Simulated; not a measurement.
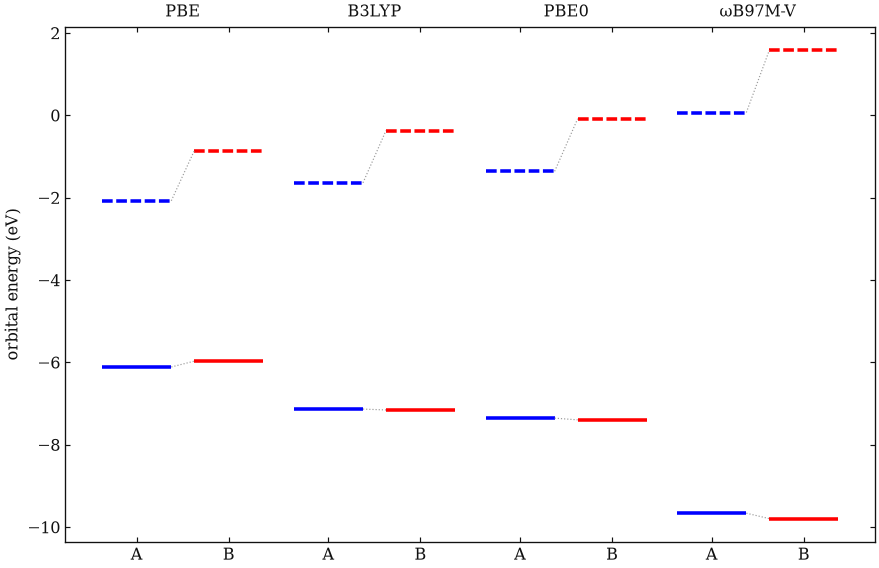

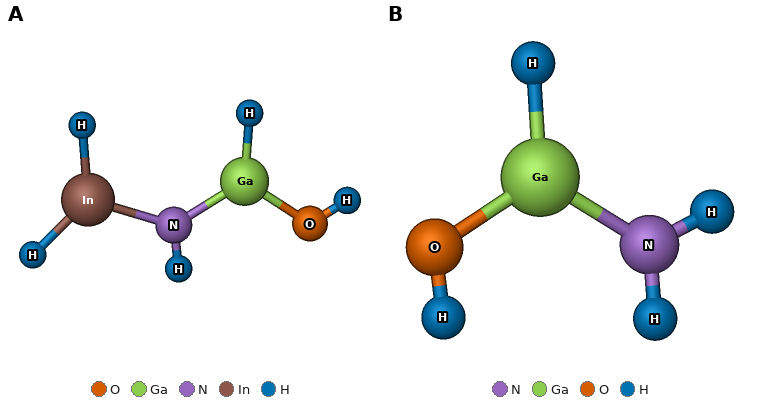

One change: A, InGaNH₅O (SMILES [OH][GaH][NH][InH2]), becomes B, GaNH₄O (SMILES [NH2][GaH][OH]). InH₂ on N is replaced by H. HOMO (solid) and LUMO (dashed) computed in def2-TZVPP at PBE0-D4/def2-TZVP geometries, both minima by their frequencies, gas phase. Empty levels above zero depend strongly on the basis.

Question: What does the change do to HOMO and LUMO?

Answer: PBE: the HOMO rises by 0.14 eV, the LUMO rises by 1.22 eV, and the separation goes from 4.04 to 5.11 eV. B3LYP: the HOMO falls by 0.02 eV, the LUMO rises by 1.27 eV, and the separation goes from 5.49 to 6.78 eV. PBE0: the HOMO falls by 0.04 eV, the LUMO rises by 1.28 eV, and the separation goes from 5.99 to 7.31 eV. ωB97M-V: the HOMO falls by 0.13 eV, the LUMO rises by 1.51 eV, and the separation goes from 9.73 to 11.38 eV.

Question: Do the functionals agree on the effect?

Answer: Not on every direction; the HOMO shift lies between −0.13 and 0.14 eV and the LUMO shift between 1.22 and 1.51 eV, while the separations themselves differ by up to 6.3 eV between functionals.

Caveats: core potentials past krypton; spin-orbit coupling is left out, and with In it can shift these values; one conformer of each flexible molecule.
